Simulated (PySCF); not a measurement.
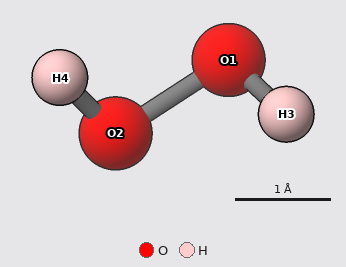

The structure (ball-and-stick view, seen at a tilt; atoms are numbered from 1 in the order of the input).

**NMR shielding calculation of H2O2**

- system: H2O2 (hydrogen peroxide)
- method: GIAO PBE0/pcSseg-1 NMR shielding, non-relativistic, gas phase (PySCF 2.14.0)

The geometry comes from this level: PBE0-D3(BJ)/def2-SVP. Figures and captions count atoms from 1; the log counts them from 0 in places.

## The input
```
{"job": {"kind": "nmr", "xc": "PBE0", "basis": "pcSseg-1", "pop": false}, "charge": 0, "multiplicity": 1}
O     -0.604437     0.164891     0.356202
O      0.432770    -0.462571    -0.380895
H     -0.833266     0.896820    -0.233141
H      1.180300    -0.355225     0.223098
```

The first line tells a small driver script what to run in PySCF; the rest is the geometry in Å.

Launched with:
```bash
OMP_NUM_THREADS=1 python <driver script> task.json out
```

## Output
```
coarse grid: 3416 points
cycle   1  E = -151.3013359517  dE =  1.179e-01  |g| = 4.642e-01  |ddm| = 1.623e+00
cycle   2  E = -151.3056698454  dE = -4.334e-03  |g| = 4.587e-01  |ddm| = 5.335e-01
cycle   3  E = -151.3411148771  dE = -3.545e-02  |g| = 4.940e-02  |ddm| = 2.696e-01
cycle   4  E = -151.3414955216  dE = -3.806e-04  |g| = 4.534e-03  |ddm| = 2.458e-02
cycle   5  E = -151.3414990200  dE = -3.498e-06  |g| = 5.739e-04  |ddm| = 2.677e-03
final grid: 33160 points
cycle   6  E = -151.3721696065  dE = -1.192e-05  |g| = 3.573e-03  |ddm| = 7.957e-03
cycle   7  E = -151.3721693380  dE =  2.685e-07  |g| = 3.667e-03  |ddm| = 3.744e-03
cycle   8  E = -151.3721715519  dE = -2.214e-06  |g| = 2.073e-04  |ddm| = 2.011e-03
cycle   9  E = -151.3721715595  dE = -7.645e-09  |g| = 3.734e-05  |ddm| = 1.334e-04
cycle  10  E = -151.3721715597  dE = -1.368e-10  |g| = 2.314e-05  |ddm| = 2.640e-05
```

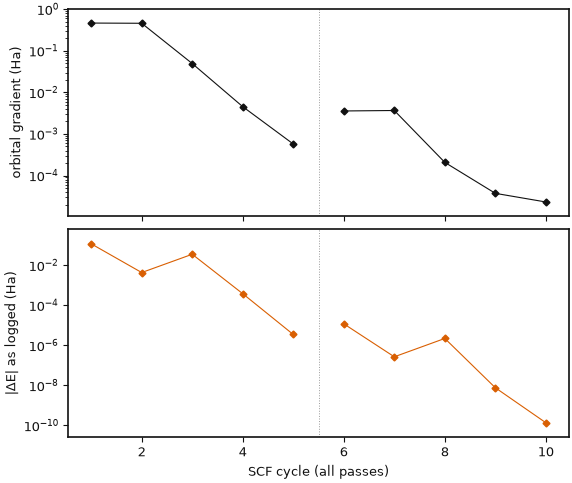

Convergence of the self-consistent field: orbital gradient and size of the energy change against the SCF cycle. The dotted line marks the change from a coarse to the final integration grid. The first 5 cycles use a coarse grid, the final grid takes over at cycle 6, and the field converges after 10 cycles in all.

```
converged SCF energy = -151.3721715597

GIAO shielding tensors (ppm)
atom      isotropic    diamagn.    paramagn.     s11        s22        s33       span
  0 O      131.586     382.023    -250.437    -37.121     98.355    333.523    370.644
  1 O      131.658     381.994    -250.336    -36.981     98.371    333.585    370.566
  2 H       25.888      29.523      -3.635     20.002     23.772     33.889     13.887
  3 H       25.894      29.519      -3.626     20.012     23.774     33.895     13.882
```

## Key numbers

```json
{"quantity": "outcome", "value": "converged"}
{"quantity": "total energy", "value": "−151.372172 hartree"}
{"quantity": "HOMO", "value": "−7.90 eV"}
{"quantity": "LUMO", "value": "1.01 eV"}
{"quantity": "dipole moment", "value": "1.82 D"}
{"quantity": "isotropic shielding, O", "value": "131.6 to 131.7 ppm"}
{"quantity": "isotropic shielding, H", "value": "25.9 ppm"}
{"quantity": "hardware", "value": "1 CPU thread, shared host"}
{"quantity": "wall time", "value": "0.6 s"}
{"quantity": "peak memory", "value": "0.37 GiB"}
```

Hardware used: one thread of Arm Neoverse V1. The machine was shared with other jobs.
